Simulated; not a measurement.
# Core levels in a random alloy: Mg7Sb (Sb on 12 % of the Mg sites, one arrangement), part 4 of 4

Aim: core-level shifts of both metals in Mg7Sb (Sb on 12 % of the Mg sites, one arrangement), site by site. Spin–orbit coupling is left out of the bands unless a step names it.

DFT, r2SCAN, plane-wave PAW, default files, scalar-relativistic.

So far. Step 3 (Valence states): The largest force component on a free atom is 0.011 eV/Å, so the atoms are at rest for these settings too. At the Fermi level the DOS is 6.98 states/eV a cell. Step 5 (The pure metal: Mg): At the Fermi level the DOS is 6.74 states/eV a cell.

## (6) Z+1 stand-in on atom 5

System of this step: Mg13AlSb2. The cell holds 16 atoms: 13 Mg, 1 Al and 2 Sb. Cell: a = 7.700 Å, b = 7.700 Å, c = 8.354 Å, α = 64.4°, β = 115.6°, γ = 86.4°. It derives from Mg and Sb.

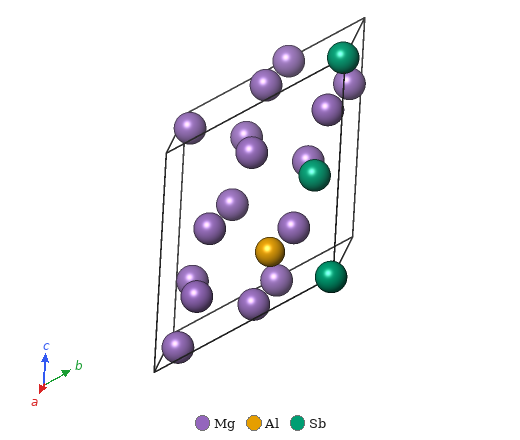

The cell of this step (magnesium purple, aluminium orange, antimony teal). Some periodic images of atoms are drawn too.

An atom with a screened core hole acts much like the next element, so swapping it gives a second estimate of the shift between sites.

File input.yaml:

```yaml
crystal:
  lattice:
    - [-4.8602307288, 2.8060555196, 5.2715982199]
    - [-4.8602307288, 2.8060555196, -5.2715982199]
    - [-3.2401538192, -5.6121110392, -5.2715982199]
  atoms:
    - { symbol: Mg, position: [0.6166821774, 0.8787770838, 0.7428458045] }
    - { symbol: Mg, position: [0.1288191033, 0.3705894359, 0.7534282517] }
    - { symbol: Mg, position: [0.2485794158, 0.7458796194, 0.4992856861] }
    - { symbol: Mg, position: [0.7458796194, 0.2485794158, 0.5007143139] }
    - { symbol: Al, position: [0.8787770838, 0.6166821774, 0.2571541955] }
    - { symbol: Mg, position: [0.3705894359, 0.1288191033, 0.2465717483] }
    - { symbol: Mg, position: [0.5030054783, 0.5030054783, 0.0] }
    - { symbol: Sb, position: [-0.012808375, -0.012808375, 0.0] }
    - { symbol: Sb, position: [0.8461417083, 0.8461417083, 0.5] }
    - { symbol: Mg, position: [0.330327855, 0.330327855, 0.5] }
    - { symbol: Mg, position: [0.4627438974, 0.70451423, 0.2534282517] }
    - { symbol: Mg, position: [0.9545562495, 0.2166511559, 0.2428458045] }
    - { symbol: Mg, position: [0.0874537139, 0.5847539175, -0.0007143139] }
    - { symbol: Mg, position: [0.5847539175, 0.0874537139, 0.0007143139] }
    - { symbol: Mg, position: [0.70451423, 0.4627438974, 0.7465717483] }
    - { symbol: Mg, position: [0.2166511559, 0.9545562495, 0.7571541955] }
kpoints:
  mp_grid: { grid: [4, 4, 4] }
scf:
  occupations: { method: fermi_dirac, width: 0.08 }
  n_extra_bands: 16
hamiltonian:
  xc: r2scan
  pseudopotentials: { kind: paw }
output:
  forces: true
  stress: true
```

Run with:

```
dft run input.yaml --threads 4 --pin off --max-ram 14336MiB --backend cpu --events-out ev --progress --plain --runs-dir out
```

Numbers of over 12 decimals in the logs are rounded to 6 here.

What it wrote:

```text
[...]
Crystal: 16 atoms, lattice volume = 383.437 Å³
Basis set: ecut = 500 eV, 9757 PW (Γ), exchange–correlation on 240×240×256 points (64 copies of the dense FFT grid, shifted against one another)
Bands: 98, of which v1, the nominal top of the filled ones, is band 82 counted from 1 (81 counted from 0)
Symmetry: 1 space group operations
[...]
k-points: 36 of 64 (time reversal used)
[...]
SCF iter   1: F=—  HF=-38582.124280 eV  |F-HF|=—  |Δ(HF+E_count)|=         —  Δρ=6.95e-3  dr2=9.32e-2  dr2_τ=5.44e-3  ethr=1.77e-3  ⟨swp⟩=9.3  Hψ=14959  notcnv=0  defer=27
[...]
SCF iter   8: F=-38582.201493 eV  HF=-38582.201493 eV  |F-HF|=1.13e-8  |Δ(HF+E_count)|=   2.00e-7  Δρ=2.54e-6  dr2=3.03e-8  dr2_τ=3.07e-10  ethr=6.13e-11  ⟨swp⟩=5.0  Hψ=11319  notcnv=0
SCF 1 converged in 8 iterations: F = -38582.201493 eV  dr2 = 3.03e-8
[...]
SCF converged after 8 iterations
Free energy (F): -38582.201493 eV
[...]
Internal energy: -38582.050714 eV  (E = F + TS)
E sigma→0 (E₀):  -38582.126103 eV
Entropy (-TS):   -0.150779 eV (-9.424 meV/atom)
Fermi energy:    6.387551 eV
[...]
--- Forces (eV/Å), atoms counted from 1 ---
  atom   1  Mg    -0.05932357    -0.10206873     0.00614293
  atom   2  Mg     0.09518827     0.10234378    -0.01815552
  atom   3  Mg     0.15294617    -0.00146208     0.00187577
  atom   4  Mg    -0.08582719     0.08725029    -0.00329146
  atom   5  Al     0.10235596    -0.14448937     0.23626820
  atom   6  Mg    -0.00238553     0.01448055     0.02971435
  atom   7  Mg    -0.11503198     0.02384914     0.00426592
  atom   8  Sb    -0.08037262     0.04688586    -0.08423736
  atom   9  Sb     0.03749004    -0.05000014    -0.07883537
  atom  10  Mg     0.08049738     0.05812388    -0.12804137
  atom  11  Mg    -0.09235804     0.07013574     0.11323491
  atom  12  Mg    -0.07201585     0.06128740    -0.09559631
  atom  13  Mg     0.00597382    -0.07116446    -0.07669716
  atom  14  Mg     0.00480570    -0.08359960     0.09232035
  atom  15  Mg     0.01610264    -0.01115882     0.01590188
  atom  16  Mg     0.01194298    -0.00041039    -0.01488198
  max |Σ_I F_I| component: 1.22e-5 eV/Å
--- Stress (GPa, compression-positive) ---
       -2.644157      -0.173735      -0.077927
       -0.173735      -2.692775      -0.388537
       -0.077927      -0.388537      -2.368100
  P = ⅓ Tr σ = -2.5683 GPa (-25.683 kbar)
```

Wall time 99 s (4 threads of Intel Xeon at 2.50GHz (Skylake/Cascade Lake), shared host); peak memory 2.5 GiB; 6.2 min of CPU time.

Numbers from this step:

```yaml
free_energy: -38582.2015 eV
energy_at_zero_smearing: -38582.1261 eV
smearing_term_ts: 0.1508 eV
fermi_energy: 6.388 eV
symmetry_operations: 1
pressure: -2.568 GPa
```

The largest force, 0.30 eV/Å, shows that the atoms would still move at this level, mesh and basis. At -2.6 GPa the cell is away from the equilibrium volume of this level: left free, it would shrink.

## (7) Z+1 stand-in on atom 16

System of this step: Mg13AlSb2. The cell holds 16 atoms: 13 Mg, 2 Sb and 1 Al. Its edges and angles: a = 7.700 Å, b = 7.700 Å, c = 8.354 Å, α = 64.4°, β = 115.6°, γ = 86.4°. It derives from Mg and Sb.

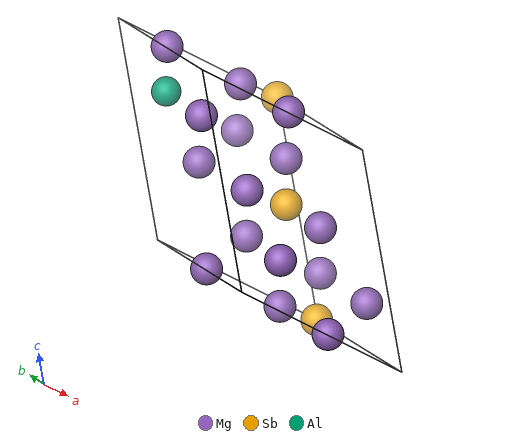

The cell of this step (magnesium purple, antimony orange, aluminium teal). Some periodic images of atoms are drawn too.

The same swap on atom 16.

input.yaml, as its differences from that of step 6:

```diff
@@ -10,3 +10,3 @@
     - { symbol: Mg, position: [0.7458796194, 0.2485794158, 0.5007143139] }
-    - { symbol: Al, position: [0.8787770838, 0.6166821774, 0.2571541955] }
+    - { symbol: Mg, position: [0.8787770838, 0.6166821774, 0.2571541955] }
     - { symbol: Mg, position: [0.3705894359, 0.1288191033, 0.2465717483] }
@@ -21,3 +21,3 @@
     - { symbol: Mg, position: [0.70451423, 0.4627438974, 0.7465717483] }
-    - { symbol: Mg, position: [0.2166511559, 0.9545562495, 0.7571541955] }
+    - { symbol: Al, position: [0.2166511559, 0.9545562495, 0.7571541955] }
 kpoints:
```

What it wrote:

```text
[...]
Crystal: 16 atoms, lattice volume = 383.437 Å³
Basis set: ecut = 500 eV, 9757 PW (Γ), exchange–correlation on 240×240×256 points (64 copies of the dense FFT grid, shifted against one another)
Bands: 98, of which v1, the nominal top of the filled ones, is band 82 counted from 1 (81 counted from 0)
Symmetry: 1 space group operations
[...]
atom  13  Mg    -0.07773942     0.13172413     0.00187583
  atom  14  Mg     0.11847467    -0.03070318    -0.00329148
  atom  15  Mg     0.01373352     0.00517425     0.02971415
  atom  16  Al    -0.17630945     0.01639820     0.23626834
  max |Σ_I F_I| component: 1.29e-5 eV/Å
--- Stress (GPa, compression-positive) ---
       -2.530161      -0.107920      -0.297519
       -0.107920      -2.806770      -0.261755
       -0.297519      -0.261755      -2.368099
  P = ⅓ Tr σ = -2.5683 GPa (-25.683 kbar)
[key lines of the parts left out:]
SCF converged after 8 iterations
Free energy (F): -38582.201493 eV
Fermi energy:    6.387551 eV
```

Run time: 1.7 min. Hardware: 4 threads; peak memory 2.4 GiB; 6.2 min of CPU time.

The run ends at a pressure of -2.57 GPa, with forces up to 0.30 eV/Å.

## (8) What came out

```
Mg 2p shift from the pure metal                              : +0.02 to +0.28 eV
shift of Mg5 against Mg16                                    : -0.00 eV by Z+1, +0.00 eV by core holes
spread of the Mg level over the listed sites                 : 0.25 eV
spread of the Sb level over the listed sites                 : 0.00 eV
strongest listed peak within 13 eV of the zero, at 1486.7 eV : 3.3 eV binding, mostly Sb 5p
strongest listed peak within 13 eV of the zero, at 21.2 eV   : 3.2 eV binding, mostly Sb 5p
```

In words: Core shifts: Mg +0.02 to +0.28 eV. Among the sites run, the most bound Mg 2p level is that of Mg5, tied with Mg16, bonded to 10 Mg and 2 Sb; the least bound, 0.25 eV shallower, that of Mg7, bonded to 12 Mg. At 21.2 eV the valence spectrum has its highest listed peak within 10.8 eV at 3.2 eV (Sb 5p). At 1486.7 eV the valence spectrum has its highest listed peaks within 13 eV at 3.3 eV (Sb 5p) and 10.1 eV (Sb 5s). The shell named is the one with most of the intensity, cross sections included, not always the one with most states there. In the main run, from 1486.7 eV towards hard X-rays the Sb 5s share grows by 24 points, as its cross section falls more slowly with photon energy than those of the shells it gains on. Semilocal functionals put filled localised shells such as Sb 4d too near the top of the filled states. Spin–orbit coupling is left out, which matters for the heavy atoms here. Shifts mix charge transfer, volume and screening, so their sign doesn't give the direction of charge flow by itself.

[Logs are printed without paths, hosts, clocks, repeated set-up lines and the standing remarks that a program may print on its own settings, such as how far it seeks lower states.]

[Hosts, paths, dates, database ids (printed as entryN), source tags and the programs' standing remarks are cut or masked in the printed files.]

[Maps of the electrostatic potential energy from the program leave out the sawtooth potential of an applied field or a dipole correction, so their vacuum need not be flat; work functions include it.]
